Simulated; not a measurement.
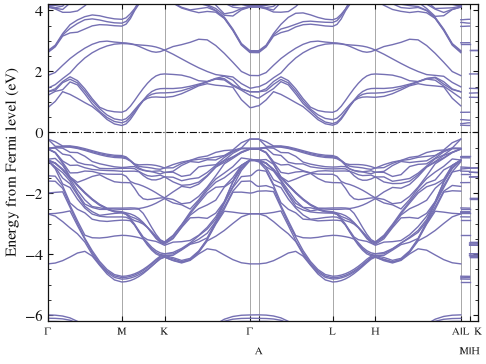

Band structure of HfSn3Se8, space group P-3m1, 12 atoms in the cell. Level of theory: DFT PBE, scalar-relativistic, plane waves, PAW, no spin polarisation, 12×12×2 k mesh, 420 eV cutoff, Gaussian smearing of 0.02 eV. Energies are counted from the Fermi level.

The bands leave a gap. The gap along this path is 0.45 eV and indirect, from the valence-band top at Γ to the conduction-band bottom at M; the smallest direct gap is 0.99 eV, at M. Two bands meet at the valence-band top at Γ: it is doubly degenerate (spin aside). The top valence band spans 1.0 eV and the lowest conduction band 1.4 eV. The direct gaps are 2.31 eV at K, 1.00 eV at L and 1.03 eV at Γ.

The structure is an invented one, so it need not be a known or stable phase. Spin-orbit coupling is left out, which matters for Hf.

The PBE single point behind this (12 atoms in its input) took 2.3 min of wall time on 4 threads of Arm Neoverse V2, with a peak memory of 3.1 GiB. The host was shared, and the program was a development build.
